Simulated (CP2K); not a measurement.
# C2H5BO2 (SMILES BC(=O)OC): AM1

What is the vertical singlet–triplet gap of C2H5BO2 at AM1? 

The calculation is run with CP2K 2026.2.

2 further runs of the same task are left out: 1 that didn't finish, 1 set aside as unsound or not needed.

### Step 1. The molecule

C2H5BO2: 10 atoms, total charge 0, spin state singlet. As SMILES, `BC(=O)OC`. The shape is that of a GFN2-xTB optimisation. This is one conformer, not always the lowest.

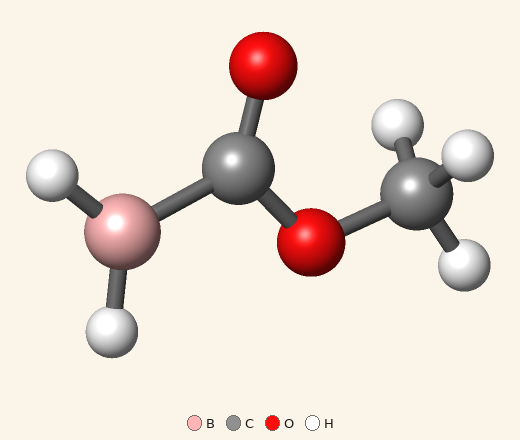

Viewed from a chosen angle; boron pink, carbon grey, oxygen red, hydrogen white.

### Step 2. The energy at AM1

File job.inp:

```
&GLOBAL
  PROJECT job
  RUN_TYPE ENERGY
  PRINT_LEVEL MEDIUM
&END GLOBAL
&FORCE_EVAL
  METHOD QS
  &DFT
    ! Quickstep
    &QS
      METHOD AM1
      EPS_DEFAULT 1.0E-10
      &SE
        &COULOMB
          CUTOFF [angstrom] 50
          RC_RANGE [angstrom] 0
        &END COULOMB
        &EXCHANGE
          CUTOFF [angstrom] 50
          RC_RANGE [angstrom] 0
        &END EXCHANGE
      &END SE
    &END QS
    &POISSON
      PERIODIC NONE
      POISSON_SOLVER ANALYTIC
    &END POISSON
    &SCF
      SCF_GUESS ATOMIC
      EPS_SCF 1.0E-07
      MAX_SCF 50
      &OT
        MINIMIZER DIIS
        PRECONDITIONER FULL_ALL
      &END OT
      &OUTER_SCF
        EPS_SCF 1.0E-07
        MAX_SCF 5
      &END OUTER_SCF
    &END SCF
    ! extra output
    &PRINT
      &MOMENTS
        PERIODIC F
        REFERENCE COM
        MAX_MOMENT 1
      &END MOMENTS
      &MO_CUBES
        NLUMO 5
        NHOMO -1
        WRITE_CUBE F
      &END MO_CUBES
      &HIRSHFELD OFF
      &END HIRSHFELD
    &END PRINT
  &END DFT
  ! structure
  &SUBSYS
    ! box in angstrom
    &CELL
      ABC 19.4 17.7 21.4
      PERIODIC NONE
    &END CELL
    &COORD
      B     -1.034240     0.116330    -1.812640
      C      0.103840     0.109980    -0.690500
      O      1.290390     0.293850    -0.862720
      O     -0.390280    -0.127370     0.541230
      C      0.548190    -0.153050     1.607120
      H     -2.140690    -0.042360    -1.491340
      H     -0.715450     0.283540    -2.918950
      H      1.072920     0.802820     1.671460
      H     -0.020120    -0.341730     2.514030
      H      1.285440    -0.942010     1.442300
    &END COORD
    &TOPOLOGY
      &CENTER_COORDINATES
      &END CENTER_COORDINATES
    &END TOPOLOGY
  &END SUBSYS
&END FORCE_EVAL
```

Started as:

```sh
$ OMP_NUM_THREADS=1 cp2k.psmp -i job.inp -o job.out
```

Output:

```text
CP2K| version string:                                       CP2K version 2026.2
[...]
 GLOBAL| Method name                                                        CP2K
[...]
 GLOBAL| Run type                                                         ENERGY
[...]
                             - Atoms:                                         10
[...]
                             - Spherical basis functions:                     25
[...]
 Number of electrons:                                                         28
[...]
     1 OT DIIS     0.15E+00    0.0     0.39142299       -32.2913908906 -3.23E+01
[...]
     7 OT DIIS     0.15E+00    0.0     0.00000004       -38.0127624249 -1.89E-12
  *** SCF run converged in     7 steps ***
  Core-core repulsion energy [eV]:                           2069.01511275549819
  Core Hamiltonian energy [eV]:                             -1656.51915372190570
  Two-electron integral energy [eV]:                        -2893.75165765370548
  Electronic energy [eV]:                                   -3103.39498254875889
  Total energy [eV]:                                        -1034.37986979326001
  Atomic reference energy [eV]:                              1031.69774571162702
  Heat of formation [kcal/mol]:                               -61.85125557605354
[...]
 SE_DIPOLE| Moment [Debye]          1.49588994       0.23579657      -0.22977753
 SE_DIPOLE| Derivative [a.u.]       0.00000000       0.00000000       0.00000000
 *** WARNING in qs_scf_post_se.F:140 :: Printing of MO cube files not ***
 *** implemented for Semi-Empirical method.                           ***
 ENERGY| Total FORCE_EVAL ( QS ) energy [hartree]            -38.012762424945073
[...]
```

Run time: 1.8 s. Hardware: 1 thread of Intel Xeon Platinum 8259CL at 2.50GHz (Skylake/Cascade Lake), shared host; peak memory 0.19 GiB.

### Step 3. The triplet

File job.inp:

```
&GLOBAL
   PROJECT_NAME job
   RUN_TYPE ENERGY
   PRINT_LEVEL MEDIUM
&END GLOBAL
&FORCE_EVAL
   METHOD QS
   &DFT
      CHARGE 0
      MULTIPLICITY 3
      LSD T
      &QS
         METHOD AM1
         EPS_DEFAULT 1.0E-10
         &SE
            &COULOMB
               CUTOFF [angstrom] 50
               RC_RANGE [angstrom] 0
            &END COULOMB
            &EXCHANGE
               CUTOFF [angstrom] 50
               RC_RANGE [angstrom] 0
            &END EXCHANGE
         &END SE
      &END QS
      ! no periodic images
      &POISSON
         PERIODIC NONE
         POISSON_SOLVER ANALYTIC
      &END POISSON
      &SCF
         SCF_GUESS ATOMIC
         EPS_SCF 1.0E-07
         MAX_SCF 150
         ADDED_MOS 4
         &DIAGONALIZATION
            ALGORITHM STANDARD
         &END DIAGONALIZATION
         &MIXING
            METHOD DIRECT_P_MIXING
            ALPHA 0.4
         &END MIXING
      &END SCF
      ! extra output
      &PRINT
         &MOMENTS
            PERIODIC F
            REFERENCE COM
            MAX_MOMENT 1
         &END MOMENTS
         &MO ON
            ENERGIES T
            OCCUPATION_NUMBERS T
            NDIGITS 6
            &EACH
               QS_SCF 0
            &END EACH
            ADD_LAST NUMERIC
         &END MO
         &HIRSHFELD OFF
         &END HIRSHFELD
      &END PRINT
   &END DFT
   ! structure
   &SUBSYS
      &CELL
         ABC [angstrom] 19.4 17.7 21.4
         PERIODIC NONE
      &END CELL
      &COORD
         B     -1.034240     0.116330    -1.812640
         C      0.103840     0.109980    -0.690500
         O      1.290390     0.293850    -0.862720
         O     -0.390280    -0.127370     0.541230
         C      0.548190    -0.153050     1.607120
         H     -2.140690    -0.042360    -1.491340
         H     -0.715450     0.283540    -2.918950
         H      1.072920     0.802820     1.671460
         H     -0.020120    -0.341730     2.514030
         H      1.285440    -0.942010     1.442300
      &END COORD
      &TOPOLOGY
         &CENTER_COORDINATES
         &END CENTER_COORDINATES
      &END TOPOLOGY
   &END SUBSYS
&END FORCE_EVAL
```

Started as:

```sh
$ OMP_NUM_THREADS=1 cp2k.psmp -i job.inp > job.out 2>&1
```

Output:

```text
CP2K| version string:                                       CP2K version 2026.2
[...]
 GLOBAL| Method name                                                        CP2K
[...]
 GLOBAL| Run type                                                         ENERGY
[...]
                             - Atoms:                                         10
[...]
                             - Spherical basis functions:                     25
[...]
 Number of electrons:                                                         15
[...]
     1 P_Mix/Diag. 0.40E+00    0.0     0.37669333       -30.3970579620 -3.04E+01
[...]
    36 DIIS/Diag.  0.64E-07    0.0     0.00000006       -37.9051307319 -2.13E-13
  *** SCF run converged in    36 steps ***
  Core-core repulsion energy [eV]:                           2069.01511275549819
  Core Hamiltonian energy [eV]:                             -1638.54645150511715
  Two-electron integral energy [eV]:                        -2923.83944745942881
  Electronic energy [eV]:                                   -3100.46617523483155
  Total energy [eV]:                                        -1031.45106247933313
  Atomic reference energy [eV]:                              1031.69774571162702
  Heat of formation [kcal/mol]:                                 5.68865092834909
[...]
 SE_DIPOLE| Moment [Debye]          0.02731957       0.08289046      -0.58452434
 SE_DIPOLE| Derivative [a.u.]       0.00000000       0.00000000       0.00000000
 ENERGY| Total FORCE_EVAL ( QS ) energy [hartree]            -37.905130731924018
[...]
```

Wall time 1.3 s (1 thread of Intel Xeon Platinum 8259CL at 2.50GHz (Skylake/Cascade Lake), shared host); peak memory 0.19 GiB.

### Step 4. Outcome

At AM1:

| quantity | value |
| --- | --- |
| singlet: total energy | -38.01276 Eh |
| singlet: dipole moment | 1.53 D |
| singlet: heat of formation | -61.9 kcal/mol |
| triplet: total energy | -37.90513 Eh |
| triplet: dipole moment | 0.59 D |
| triplet: HOMO energy (highest over α and β) | -7.79 eV |
| triplet: LUMO energy (lowest over α and β) | -2.05 eV |
| triplet: heat of formation | 5.7 kcal/mol |
| vertical energy of the triplet above the singlet | 2.929 eV |

At this shape the triplet lies 2.93 eV (68 kcal/mol) above the singlet.
